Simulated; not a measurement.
# What a change does: single-point calculation on CHF3

System: CHF3.
Method of run 1: RKS PBE0-D4/def2-TZVPPD.

The input adds 1 ghost centres (basis functions without nuclei or electrons, not drawn) at the places of a partner molecule, so the energy is that in the basis of the pair. The geometry comes from this level: PBE0-D4/def2-TZVP. Text and figures count atoms from 1; the logs count them from 0 in places.

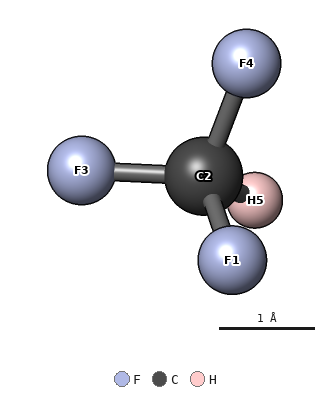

The input geometry (ball-and-stick view, seen at a tilt; atoms are numbered from 1 in the order of the input). Bond lengths as drawn: C–F 1.29 to 1.37 Å and C–H 1.09 Å.

### Input, run 1
```yaml
crystal:
  periodic: [false, false, false]
  atoms:
    - {symbol: F, position_ang: [-0.729836, 0.785386, -0.349440]}
    - {symbol: C, position_ang: [-0.038680, -0.037075, 0.501160]}
    - {symbol: F, position_ang: [-0.817205, -0.992342, 0.890153]}
    - {symbol: F, position_ang: [0.928307, -0.554190, -0.320529]}
    - {symbol: H, position_ang: [0.409029, 0.534640, 1.313481]}
basis:
  gaussian:
    orbitals: "def2-TZVPPD.json"
    ghost_atoms:
      - {symbol: Li, position_ang: [0.248386, 0.263581, -2.034923]}
hamiltonian: {xc: pbe0, dispersion: d4}
```

Launched with:
```bash
dft run in.yaml --threads 4 --pin off --events-out ev --progress --plain --max-ram 9574MiB
```

Hardware: 4 threads of Intel Xeon @ 2.50GHz, 15 GiB of memory available, shared host.

### Output (run 1)
```
Functional definition: PBE0
  parameter a = 0.25
  parameter kappa = 0.804
  parameter beta = 0.06672455060314922
  exchange = (1 - a)*pbe_x(kappa = kappa, mu = beta*pi^2/3) + a*exact_x
  correlation = pbe_c(beta = beta)
930 factors; their error is unknown
mean field evaluation 1: about -9197.5221 eV, gradient 3.7e1 eV
mean field evaluation 2: about -9196.1117 eV, gradient 4.9e1 eV
mean field evaluation 4: about -9199.1572 eV, gradient 1.3e0 eV
mean field evaluation 8: about -9199.1799 eV, gradient 2.2e-2 eV
mean field -9199.17992140 eV, -338.0636266835 hartree, gradient 5.1e-5 eV, S^2 0.000000; 0 other end points of the search recorded, 0 dependent functions left out
reference -9199.17995717 eV, -338.0636279980 hartree; 17, 17 occupied and 179, 179 virtual orbitals, 930 factors
Total energy: -9199.21824854 eV, -338.0650351799 hartree
```

The input of run 2 differs as follows (lines with − go, lines with + come):
```diff
-    - {symbol: F, position_ang: [-0.729836, 0.785386, -0.349440]}
-    - {symbol: C, position_ang: [-0.038680, -0.037075, 0.501160]}
-    - {symbol: F, position_ang: [-0.817205, -0.992342, 0.890153]}
-    - {symbol: F, position_ang: [0.928307, -0.554190, -0.320529]}
-    - {symbol: H, position_ang: [0.409029, 0.534640, 1.313481]}
+    - {symbol: F, position_ang: [-0.705592, 0.811114, -0.548062]}
+    - {symbol: C, position_ang: [-0.014436, -0.011347, 0.302537]}
+    - {symbol: F, position_ang: [-0.792961, -0.966615, 0.691530]}
+    - {symbol: F, position_ang: [0.952551, -0.528463, -0.519151]}
+    - {symbol: H, position_ang: [0.433274, 0.560368, 1.114859]}
```

Predict how the results change.

With the same method and basis, run 2 lies 0.01 kcal/mol lower.

### Output (run 2)
```
Functional definition: PBE0
  parameter a = 0.25
  parameter kappa = 0.804
  parameter beta = 0.06672455060314922
  exchange = (1 - a)*pbe_x(kappa = kappa, mu = beta*pi^2/3) + a*exact_x
  correlation = pbe_c(beta = beta)
930 factors; their error is unknown
mean field evaluation 1: about -9197.5222 eV, gradient 3.7e1 eV
mean field evaluation 2: about -9196.1119 eV, gradient 4.9e1 eV
mean field evaluation 4: about -9199.1573 eV, gradient 1.3e0 eV
mean field evaluation 8: about -9199.1802 eV, gradient 2.2e-2 eV
mean field -9199.18018253 eV, -338.0636362795 hartree, gradient 5.1e-5 eV, S^2 0.000000; 0 other end points of the search recorded, 0 dependent functions left out
reference -9199.18021807 eV, -338.0636375859 hartree; 17, 17 occupied and 179, 179 virtual orbitals, 930 factors
Total energy: -9199.21850944 eV, -338.0650447677 hartree
```

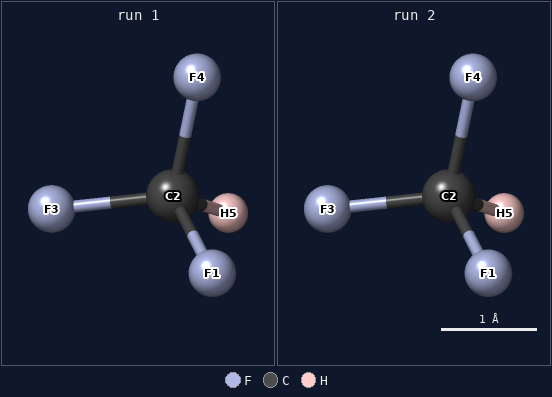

The two input geometries at one scale (ball-and-stick view, seen at a tilt). The atoms keep their places after the best rigid fit (all moves are under 0.005 Å).

### The two runs side by side

```csv
quantity,run 1,run 2
outcome,converged,converged
total energy (hartree),−338.065035,−338.065045
basis functions,196,196
wall time (shared host),1.4 s,1.4 s
```
